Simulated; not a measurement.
Single-point calculation of Ca7Ti8O23

System: Ca7Ti8O23 (defect cell, 38 atoms in the cell).
Method: DFT, HSE06, PAW, plane waves (unnamed code).

Figures and captions count atoms from 1; the log counts them from 0 in places.

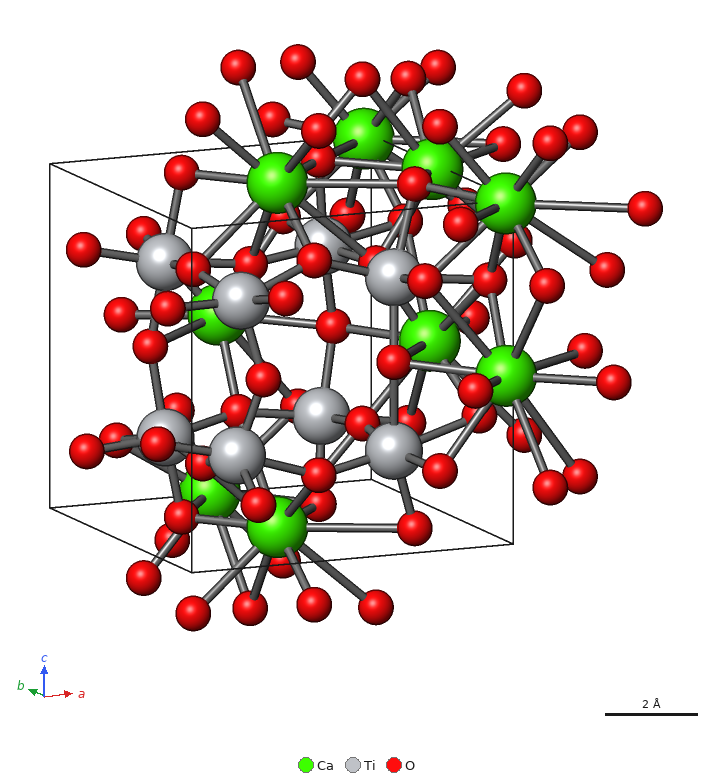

Figure 1. The structure as given in the input (ball-and-stick view of the cell of the calculation, seen slightly off an axis; bonded neighbours outside the cell are drawn too).

### The input
```yaml
crystal:
  lattice:
    - [7.682614, 0.000000, 0.000000]
    - [0.000000, 7.682614, 0.000000]
    - [0.000000, 0.000000, 7.682614]
  atoms:
    - { symbol: Ca, position: [0.974996, 0.996694, 0.992419] }
    - { symbol: Ca, position: [0.980258, 0.005905, 0.489384] }
    - { symbol: Ca, position: [0.979521, 0.524373, 0.992191] }
    - { symbol: Ca, position: [0.967642, 0.515116, 0.496571] }
    - { symbol: Ca, position: [0.493336, 0.990544, 0.007144] }
    - { symbol: Ca, position: [0.510415, 0.969386, 0.524725] }
    - { symbol: Ca, position: [0.489396, 0.505817, 0.996692] }
    - { symbol: Ti, position: [0.250834, 0.250789, 0.272481] }
    - { symbol: Ti, position: [0.257514, 0.237246, 0.724053] }
    - { symbol: Ti, position: [0.243796, 0.738212, 0.233870] }
    - { symbol: Ti, position: [0.242004, 0.738606, 0.743317] }
    - { symbol: Ti, position: [0.740646, 0.254190, 0.245064] }
    - { symbol: Ti, position: [0.737314, 0.246190, 0.750586] }
    - { symbol: Ti, position: [0.733970, 0.750116, 0.253290] }
    - { symbol: Ti, position: [0.735952, 0.739554, 0.749416] }
    - { symbol: O, position: [0.312666, 0.203810, 0.497116] }
    - { symbol: O, position: [0.298245, 0.747054, 0.996950] }
    - { symbol: O, position: [0.210062, 0.768208, 0.495677] }
    - { symbol: O, position: [0.813150, 0.271773, 0.010167] }
    - { symbol: O, position: [0.722644, 0.211371, 0.512053] }
    - { symbol: O, position: [0.713471, 0.721269, 0.004449] }
    - { symbol: O, position: [0.784829, 0.779802, 0.504435] }
    - { symbol: O, position: [0.014214, 0.271382, 0.321051] }
    - { symbol: O, position: [0.017043, 0.207416, 0.726598] }
    - { symbol: O, position: [0.003669, 0.747862, 0.211402] }
    - { symbol: O, position: [0.004267, 0.771792, 0.792620] }
    - { symbol: O, position: [0.505219, 0.250002, 0.194293] }
    - { symbol: O, position: [0.499898, 0.270329, 0.814654] }
    - { symbol: O, position: [0.495084, 0.794562, 0.276941] }
    - { symbol: O, position: [0.501399, 0.724852, 0.718936] }
    - { symbol: O, position: [0.224471, 0.038924, 0.170478] }
    - { symbol: O, position: [0.292270, 0.001109, 0.771976] }
    - { symbol: O, position: [0.251843, 0.493314, 0.203501] }
    - { symbol: O, position: [0.220227, 0.488628, 0.771452] }
    - { symbol: O, position: [0.774032, 0.005187, 0.230157] }
    - { symbol: O, position: [0.723468, 0.996850, 0.787568] }
    - { symbol: O, position: [0.754161, 0.506425, 0.275550] }
    - { symbol: O, position: [0.791730, 0.496226, 0.740371] }
  symmetry: { detect: false }
kpoints:
  mp_grid: { grid: [1, 1, 1], shift: [0.25, 0.25, 0.25] }
hamiltonian:
  xc: hse06
scf:
  occupations: { method: fermi_dirac, width: 0.01 }
output:
  forces: true
  eigenvalues: true
  populations: true
  eigenstates: { kpoints: [[0.25, 0.25, 0.25]], e_range: [-6.0, 6.0], localisation: true }
```

Launched with:
```bash
dft run in.yaml --threads 8 --pin off --max-ram 13300MiB --runs-dir r --events-out ev --progress --plain
```

### The program's output
```
Pseudopotentials: kind: paw
Functional definition: HSE06
  parameter a = 0.25
  parameter omega = 0.11/bohr
  exchange = pbe_x - a*pbe_x_sr(omega) + a*exact_x_sr(omega)
  correlation = pbe_c
Crystal: 38 atoms, lattice volume = 453.448 Å³
Basis set: ecut = 420 eV, 8829 PW (Γ), exchange–correlation on 108×108×108 points (8 copies of the dense FFT grid, shifted against one another)
Bands: 190, of which v1, the nominal top of the filled ones, is band 152 counted from 1 (151 counted from 0)
Symmetry: 1 space group operations
k-points: 1
Non-local potential: Ca, projectors of the file, l = 0: 3, l = 1: 2, l = 2: 2
Non-local potential: Ti, projectors of the file, l = 0: 3, l = 1: 2, l = 2: 3, l = 3: 1
Non-local potential: O, projectors of the file, l = 0: 2, l = 1: 2, l = 2: 1
PAW form: soft (Blöchl's): semilocal exchange-correlation on the pseudo side does not see the compensation charge
PAW frozen core: Ca, regenerated for the run's functional, and the local potential with it (the file was generated under x = pbe(κ = 0.804, μ = 0.2195149727645171), c = pbe(β = 0.06672455060314922))
PAW frozen core: Ti, regenerated for the run's functional, and the local potential with it (the file was generated under x = pbe(κ = 0.804, μ = 0.2195149727645171), c = pbe(β = 0.06672455060314922))
PAW frozen core: O, regenerated for the run's functional, and the local potential with it (the file was generated under x = pbe(κ = 0.804, μ = 0.2195149727645171), c = pbe(β = 0.06672455060314922))
PAW one-centre angular grid: Ca, 110 points (default); XC on 64 Gauss nodes
PAW one-centre angular grid: Ti, 590 points (default); XC on 64 Gauss nodes
PAW one-centre angular grid: O, 110 points (default); XC on 96 Gauss nodes
Initial density: superposition of atomic densities (neutral atoms: chi_scale 0, normalization atom), corrected by the library's trained network
Initial wavefunctions: pseudopotential atomic-orbital guess
Functional: x = pbe(κ = 0.804, μ = 0.2195149727645171), c = pbe(β = 0.06672455060314922), warm-up for x = pbe(κ = 0.804, μ = 0.2195149727645171) + 0.25 (exact − pbe) at short range (hse, ω = 0.20786987370883472 Å⁻¹), c = pbe(β = 0.06672455060314922); HSE06 as pw.x's `hse` composes it (authors' and Libxc's form: `xc: wpbeh`)
SCF iter   1: F=—  HF=-45826.678549 eV  |F-HF|=—  |Δ(HF+E_count)|=         —  Δρ=2.80e-3  dr2=3.46e-2  ethr=1.77e-3  ⟨swp⟩=20.0  Hψ=922  notcnv=1
preconditioner: auto → none  [insulator: Δε(μ)=2.988 eV  Ē_g=12.707 eV  σ=0.010 eV  W_gap=1.00  n_scr=122 (ndim 8)  ℏωp=26.2 eV  f_vac=0.044  D(μ)=0.00/eV (n_scr^D=0)]
SCF iter   2: F=—  HF=-45826.694538 eV  |F-HF|=—  |Δ(HF+E_count)|=   1.60e-2  Δρ=3.06e-3  dr2=5.19e-2  ethr=1.14e-5  ⟨swp⟩=9.0  Hψ=723  notcnv=0  defer=1
SCF iter   3: F=—  HF=-45826.687117 eV  |F-HF|=—  |Δ(HF+E_count)|=   7.42e-3  Δρ=1.17e-3  dr2=5.90e-3  ethr=1.14e-5  ⟨swp⟩=9.0  Hψ=558  notcnv=0  defer=1
SCF iter   4: F=—  HF=-45826.687889 eV  |F-HF|=—  |Δ(HF+E_count)|=   7.72e-4  Δρ=6.02e-4  dr2=2.01e-3  ethr=1.94e-6  ⟨swp⟩=8.0  Hψ=533  notcnv=0  defer=2
iter 5 solved again at ethr=6.51e-8 eV; its pass at ethr=6.62e-7 eV (dr2=1.98e-4 eV) is discarded
SCF iter   5: F=-45826.687855 eV  HF=-45826.687900 eV  |F-HF|=4.46e-5  |Δ(HF+E_count)|=   1.12e-5  Δρ=2.25e-4  dr2=1.99e-4  ethr=6.51e-8  ⟨swp⟩=2.0  Hψ=833  notcnv=0
SCF 1 stopped early in 5 iterations: F = -45826.687855 eV  dr2 = 1.99e-4
  greatest PAW one-centre occupation: 0.999 electrons in one spin orbital (limit 2), on the Ti atom at site 13 (counted from 0), in its partial waves of l = 0
Initial density: handed on by an earlier stage of this run
Initial wavefunctions: those handed on with the density
Functional: x = pbe(κ = 0.804, μ = 0.2195149727645171) + 0.25 (exact − pbe) at short range (hse, ω = 0.20786987370883472 Å⁻¹), c = pbe(β = 0.06672455060314922); HSE06 as pw.x's `hse` composes it (authors' and Libxc's form: `xc: wpbeh`)
Exchange kernel: α = 0.2500, screened, ω = 0.2079 Å⁻¹, Wigner–Seitz truncation, v(0) = 752.4712 eV·Å³, q-mesh 1×1×1, nearest image of the exchange supercell L = 7.68 Å, pair-density grid 40×40×40, without the augmentation charges, whose exchange is taken in its separable form (sized by the pseudopotential files, 54×54×54 at the most)
Frozen-core exchange: fock
SCF iter   1: F=—  HF=-45826.173475 eV  |F-HF|=—  |Δ(HF+E_count)|=         —  Δρ=2.80e-2  dr2=5.29e0  ethr=6.56e-7  ⟨swp⟩=12.0  Hψ=1114  notcnv=0
preconditioner: auto → none  [insulator: Δε(μ)=5.287 eV  Ē_g=15.673 eV  σ=0.010 eV  W_gap=1.00  n_scr=122 (ndim 8)  ℏωp=26.2 eV  f_vac=0.045  D(μ)=0.00/eV (n_scr^D=0)]
SCF iter   2: F=—  HF=-45825.775837 eV  |F-HF|=—  |Δ(HF+E_count)|=   3.98e-1  Δρ=3.11e-2  dr2=4.79e0  ethr=6.56e-7  ⟨swp⟩=7.0  Hψ=1068  notcnv=0  defer=38
SCF iter   3: F=—  HF=-45824.827538 eV  |F-HF|=—  |Δ(HF+E_count)|=   9.48e-1  Δρ=4.35e-3  dr2=1.11e-1  ethr=6.56e-7  ⟨swp⟩=10.0  Hψ=950  notcnv=0
SCF iter   4: F=—  HF=-45825.047218 eV  |F-HF|=—  |Δ(HF+E_count)|=   2.20e-1  Δρ=3.42e-3  dr2=7.30e-2  ethr=6.56e-7  ⟨swp⟩=5.0  Hψ=829  notcnv=0
SCF iter   5: F=—  HF=-45825.030920 eV  |F-HF|=—  |Δ(HF+E_count)|=   1.63e-2  Δρ=1.40e-3  dr2=1.34e-2  ethr=6.56e-7  ⟨swp⟩=5.0  Hψ=724  notcnv=0
SCF iter   6: F=—  HF=-45825.028729 eV  |F-HF|=—  |Δ(HF+E_count)|=   2.19e-3  Δρ=5.45e-4  dr2=1.00e-3  ethr=6.56e-7  ⟨swp⟩=4.0  Hψ=590  notcnv=0
SCF iter   7: F=—  HF=-45825.032388 eV  |F-HF|=—  |Δ(HF+E_count)|=   3.66e-3  Δρ=4.97e-4  dr2=1.03e-3  ethr=2.21e-7  ⟨swp⟩=5.0  Hψ=649  notcnv=0
SCF iter   8: F=-45825.032093 eV  HF=-45825.032133 eV  |F-HF|=4.00e-5  |Δ(HF+E_count)|=   2.55e-4  Δρ=1.09e-4  dr2=6.31e-5  ethr=2.21e-7  ⟨swp⟩=4.0  Hψ=459  notcnv=0
SCF 2 stopped early in 8 iterations: F = -45825.032093 eV  dr2 = 6.31e-5
  Residual-converged pass: ⟨swp⟩=4.0  Hψ=589  notcnv=0  max |occ|·‖R‖ = 4.5e-6 eV (tolerance 6.7e-6 eV)  dr2=6.31e-5  dr2_onsite=4.04e-6  max |Δocc| = 0.0e0
  greatest PAW one-centre occupation: 1.000 electrons in one spin orbital (limit 2), on the Ti atom at site 13 (counted from 0), in its partial waves of l = 0
hybrid outer 1: dexx = +2.563e-1 eV, tail = 4.17e-4 eV
SCF iter   1: F=—  HF=-45825.027116 eV  |F-HF|=—  |Δ(HF+E_count)|=         —  Δρ=8.41e-5  dr2=1.70e-5  ethr=6.86e-7  ⟨swp⟩=10.0  Hψ=492  notcnv=0
preconditioner: auto → none  [insulator: Δε(μ)=4.587 eV  Ē_g=15.036 eV  σ=0.010 eV  W_gap=1.00  n_scr=122 (ndim 8)  ℏωp=26.2 eV  f_vac=0.047  D(μ)=0.00/eV (n_scr^D=0)]
SCF iter   2: F=—  HF=-45825.027114 eV  |F-HF|=—  |Δ(HF+E_count)|=   1.81e-6  Δρ=3.30e-5  dr2=3.11e-6  ethr=4.55e-9  ⟨swp⟩=3.0  Hψ=422  notcnv=0
SCF iter   3: F=—  HF=-45825.027123 eV  |F-HF|=—  |Δ(HF+E_count)|=   9.03e-6  Δρ=2.72e-5  dr2=4.95e-6  ethr=7.03e-10  ⟨swp⟩=7.0  Hψ=618  notcnv=0
SCF iter   4: F=—  HF=-45825.027123 eV  |F-HF|=—  |Δ(HF+E_count)|=   1.26e-7  Δρ=2.71e-5  dr2=5.49e-6  ethr=7.03e-10  ⟨swp⟩=4.0  Hψ=520  notcnv=0
SCF iter   5: F=—  HF=-45825.027122 eV  |F-HF|=—  |Δ(HF+E_count)|=   1.14e-6  Δρ=6.98e-6  dr2=3.73e-7  ethr=7.03e-10  ⟨swp⟩=3.0  Hψ=402  notcnv=0
SCF iter   6: F=—  HF=-45825.027122 eV  |F-HF|=—  |Δ(HF+E_count)|=   6.37e-8  Δρ=1.49e-6  dr2=2.34e-8  ethr=1.06e-10  ⟨swp⟩=3.0  Hψ=409  notcnv=0
SCF iter   7: F=—  HF=-45825.027122 eV  |F-HF|=—  |Δ(HF+E_count)|=   1.53e-7  Δρ=1.95e-6  dr2=1.52e-8  ethr=7.83e-12 (applied; sched 4.14e-12)  ⟨swp⟩=7.0  Hψ=660  notcnv=0
SCF iter   8: F=-45825.027122 eV  HF=-45825.027122 eV  |F-HF|=4.51e-10  |Δ(HF+E_count)|=   3.03e-9  Δρ=6.95e-7  dr2=2.25e-9  ethr=4.54e-12 (applied; sched 4.14e-12)  ⟨swp⟩=3.0  Hψ=383  notcnv=0
SCF 3 converged in 8 iterations: F = -45825.027122 eV  dr2 = 2.25e-9
  Residual-converged pass: ⟨swp⟩=3.0  Hψ=343  notcnv=0  max |occ|·‖R‖ = 1.8e-6 eV (tolerance 1.9e-6 eV)  dr2=2.22e-9  dr2_onsite=1.32e-10  max |Δocc| = 0.0e0
```

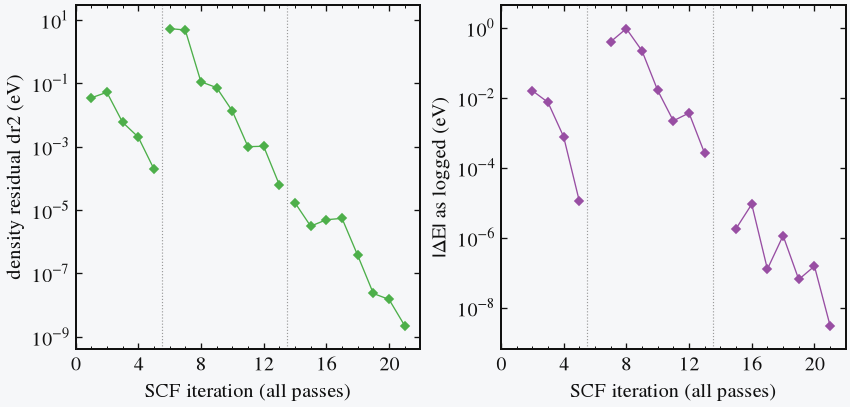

Figure 2. Convergence of the self-consistent field: density residual dr2 and size of the energy change against the SCF iteration. The run starts with a semilocal functional; after that each stretch between dotted lines is one SCF of the hybrid functional between two exact rebuilds of the exchange operator by the outer loop. Early passes are stopped at a loose threshold. The passes take 5, 8 and 8 iterations.

```
hybrid outer 2: dexx = +9.764e-6 eV, tail = 5.54e-8 eV, Δε = 4.88e-3 eV (about 6.44e-5 eV left of the loop's levels), ΔF = 8.72e-3 eV/Å (tail 7.09e-4)
NSCF: frozen V_eff on 1 k-points
hybrid SCF converged: 2 outer / 16 inner (+5 warm-up), last move |dexx| = 9.76e-6 eV, tail = 5.54e-8 eV
Stability not checked: this state was not tested for a lower state beside it, because the functional holds exact exchange (a hybrid, or Hartree-Fock), whose exchange loop this test does not read (fock_operator; see scf.lower_state_search)
Free energy (F): -45825.027122 eV
Harris-Foulkes:  -45825.027122 eV  (|F-HF|=4.51e-10)
Internal energy: -45825.027122 eV  (E = F + TS)
E sigma→0 (E₀):  -45825.027122 eV
Fermi energy:    9.349952 eV
--- Per-component energies (eV) ---
  E_band       = -3039.665113
  E_kinetic    = 8201.188076
  E_local      = -20291.667495  (includes V_loc(G=0)·N_el)
  E_nonlocal   = 1514.403333
  E_hartree    = 7574.064983
  E_xc         = -2781.295655
  E_vxc        = -3482.794467  (∫ρ·V_xc dr)
  E_exx        = -966.822278  (= α·E_x^exact, valence–valence)
  E_paw        = -17716.993595  (= ΣΔE_a)
  E_vpaw       = -2195.335808  (= ΣTr[D̂ρ^β])
  E_aug_tail   = 0.056675  (compensation charges beyond the density's cutoff)
  E_ewald      = -21354.906906
  E_core_change = -3.054259  (= ΣΔE_core)
  E_smearing   = -0.000000  (= −TS)
  E_closure    = -0.000001  (closes the sum)
  Σ components = -45825.027122   (vs F -45825.027122, Δ=-7.28e-12)
--- Forces (eV/Å), atoms counted from 1 ---
  atom   1  Ca     0.02341030    -0.00482401     0.00372876
  atom   2  Ca     0.02484324    -0.00600412    -0.00954149
  atom   3  Ca     0.00010611    -0.04572332     0.02488270
  atom   4  Ca     0.03887656     0.00227713     0.00513861
  atom   5  Ca     0.02691404     0.00073388    -0.00883695
  atom   6  Ca    -0.00171915     0.02580326    -0.02079813
  atom   7  Ca     0.04152053     0.00270497    -0.00988429
  atom   8  Ti    -0.04394954    -0.07297305     0.06265341
  atom   9  Ti    -0.00289683    -0.08636149    -0.15197772
  atom  10  Ti    -0.05251279    -0.04106611    -0.11026406
  atom  11  Ti     0.00656427     0.06525093     0.06663747
  atom  12  Ti    -0.05474365     0.03143845     0.00148118
  atom  13  Ti    -0.05531280     0.04013832    -0.13188487
  atom  14  Ti    -0.04477705    -0.05551486     0.02045862
  atom  15  Ti    -0.11868373    -0.04040465    -0.02801354
  atom  16  O     -0.15955572     0.11012743     0.02593501
  atom  17  O     -0.14846681    -0.04981397     0.11838096
  atom  18  O      0.01427021    -0.05877259     0.05833866
  atom  19  O     -0.11444142    -0.02705857     0.09234370
  atom  20  O     -0.00748528     0.06595551     0.17921089
  atom  21  O      0.04113485     0.01848832     0.02094841
  atom  22  O     -0.09882066    -0.07094167     0.03072676
  atom  23  O      0.18922452    -0.04386094    -0.11831632
  atom  24  O      0.22689229     0.03832018     0.06737350
  atom  25  O      0.20723882    -0.01427366     0.04400000
  atom  26  O      0.12958651    -0.07297538    -0.13683327
  atom  27  O      0.08471860    -0.02708404     0.08614138
  atom  28  O      0.03887976    -0.06192897    -0.13618584
  atom  29  O      0.06156306    -0.10826771    -0.06281462
  atom  30  O      0.16447524    -0.00711425     0.03576612
  atom  31  O      0.03987871     0.30849301     0.19653597
  atom  32  O     -0.12759885     0.18161884    -0.08264393
  atom  33  O     -0.04016175    -0.01397339     0.10005798
  atom  34  O      0.00439932    -0.05936778    -0.08080646
  atom  35  O     -0.08997944     0.01051781    -0.00844219
  atom  36  O      0.00581199     0.03204700    -0.06674799
  atom  37  O     -0.08456248     0.03263647    -0.08700437
  atom  38  O     -0.12459381     0.00183518     0.01035300
  max |Σ_I F_I| component: 9.70e-5 eV/Å
--- Band table (eV) ---
  k-point 0: bands = ["-53.3959", "-53.2928", "-53.2864", "-53.2452", "-53.2327", "-53.1540", "-53.1377", "-53.1023", "-33.7029", "-33.5389", "-33.5162", "-33.4309", "-33.4142", "-33.2250", "-33.1273", "-28.1590", "-28.0738", "-28.0615", "-28.0273", "-27.9587", "-27.9432", "-27.9327", "-27.9257", "-27.9149", "-27.9143", "-27.9091", "-27.9062", "-27.8912", "-27.8849", "-27.8682", "-27.8509", "-27.8428", "-27.8252", "-27.8072", "-27.8001", "-27.7925", "-27.7735", "-27.7643", "-27.7306", "-13.6590",
      "-13.5614", "-13.4879", "-13.4300", "-13.4082", "-13.3919", "-13.3520", "-13.3363", "-13.2957", "-13.2642", "-13.2414", "-13.1754", "-13.1409", "-13.1258", "-13.1081", "-13.0761", "-12.9860", "-12.9250", "-12.8685", "-12.8490", "-12.8143", "-11.5338", "-11.1766", "-10.8765", "-10.7993", "-10.7046", "-10.6764", "-10.6303", "-10.6031", "-10.4930", "-10.4399", "-10.3973", "-10.3671", "-10.2918", "-10.2522", "-10.2203", "-10.1693", "-10.1534", "-10.0996", "-10.0835", "-10.0454",
      "-10.0066", "-9.9589", "-9.8904", "2.5647", "2.6037", "2.6950", "2.7305", "2.7665", "2.8685", "2.8936", "2.9248", "3.0181", "3.0454", "3.1098", "3.1304", "3.1814", "3.2446", "3.2882", "3.3611", "3.4350", "3.4691", "3.5982", "3.6799", "3.7736", "3.8411", "3.8892", "3.9800", "4.0076", "4.0847", "4.1262", "4.1897", "4.2385", "4.2931", "4.3429", "4.3912", "4.4537", "4.5198", "4.6140", "4.6809", "4.7395",
      "4.8463", "4.9449", "5.0275", "5.1213", "5.1833", "5.3946", "5.4363", "5.5374", "5.6137", "5.7480", "5.7704", "5.8803", "5.9076", "5.9674", "6.0243", "6.0626", "6.1273", "6.1405", "6.2082", "6.2322", "6.3118", "6.3474", "6.4258", "6.4634", "6.5135", "6.5662", "6.6869", "6.7442", "6.8761", "6.9353", "7.0182", "7.0570", "11.6431", "11.6745", "11.7357", "11.7906", "11.8681", "11.9320", "12.0453", "12.2135",
      "12.4124", "12.4581", "12.5307", "12.5562", "12.6522", "12.7036", "12.7542", "12.8039", "12.8811", "12.9151", "12.9691", "13.1213", "13.1710", "13.2349", "13.2596", "13.2811", "13.3325", "14.0742", "14.2720", "14.3210", "14.3760", "14.4573", "14.5998", "14.7560", "14.8892", "15.1850", "15.3244", "15.5686", "15.6451", "15.7849"]
--- Löwdin populations: 38 sites ---
  site symbol       q [e]
     0     Ca      8.2878
     1     Ca      8.2857
     2     Ca      8.2871
     3     Ca      8.2816
     4     Ca      8.2915
     5     Ca      8.2818
     6     Ca      8.2816
     7     Ti     10.5934
     8     Ti     10.5843
     9     Ti     10.5684
    10     Ti     10.5611
    11     Ti     10.5616
    12     Ti     10.5580
    13     Ti     10.5834
    14     Ti     10.6017
    15      O      6.7535
    16      O      6.8929
    17      O      6.9414
    18      O      6.9525
    19      O      6.8886
    20      O      6.9463
    21      O      6.9685
    22      O      6.9599
    23      O      6.9324
    24      O      6.9202
    25      O      6.9599
    26      O      6.8943
    27      O      6.9130
    28      O      6.9023
    29      O      6.8306
    30      O      6.9339
    31      O      6.9124
    32      O      6.8841
    33      O      6.9236
    34      O      6.9497
    35      O      6.9608
    36      O      6.8765
    37      O      6.9299
  spilling = 0.007777 (of n_electrons = 304.000000)
```

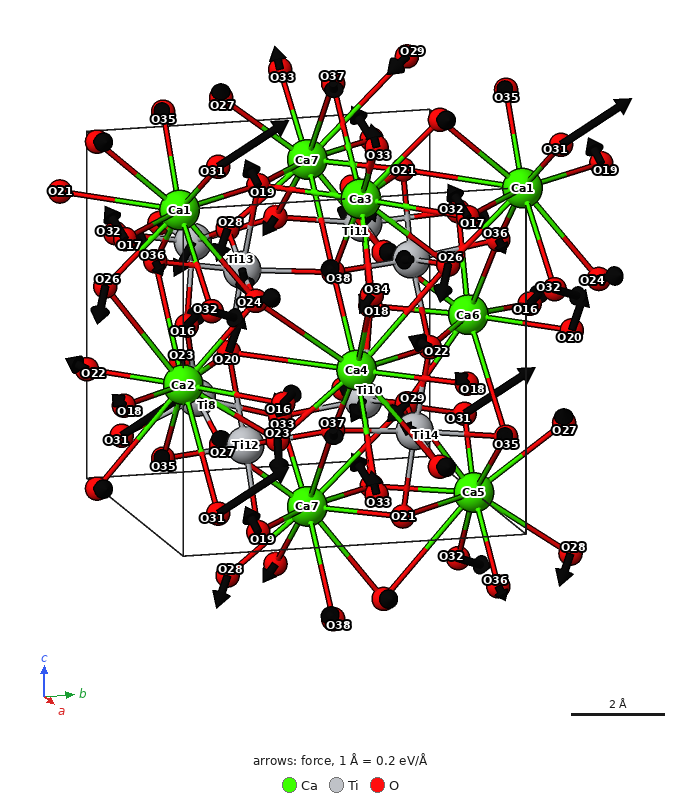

Figure 3. Forces on the atoms as black arrows (ball-and-stick view of the cell of the calculation, seen slightly off an axis; bonded neighbours outside the cell are drawn too; atoms are numbered from 1 in the order of the input); the smallest are left out. The largest act on O31 (0.37 eV/Å); O24, O32 (0.24 eV/Å); O23 (0.23 eV/Å); O25 (0.21 eV/Å), among others. 

### Summary

| quantity | value |
| --- | --- |
| outcome | converged |
| electrons treated | 304 |
| free energy | −45825.0271 eV |
| Fermi energy | 9.350 eV |
| largest force (length of the vector) | 0.368 eV/Å |
| hardware | 8 threads of Intel Xeon @ 2.50GHz, 14 GiB of memory available, shared host |
| wall time | 61 s (CPU time 7.3 min) |
| peak memory | 2 GiB |

### Notes

The k-point mesh is coarse for a cell of this size, so the results may not be converged.
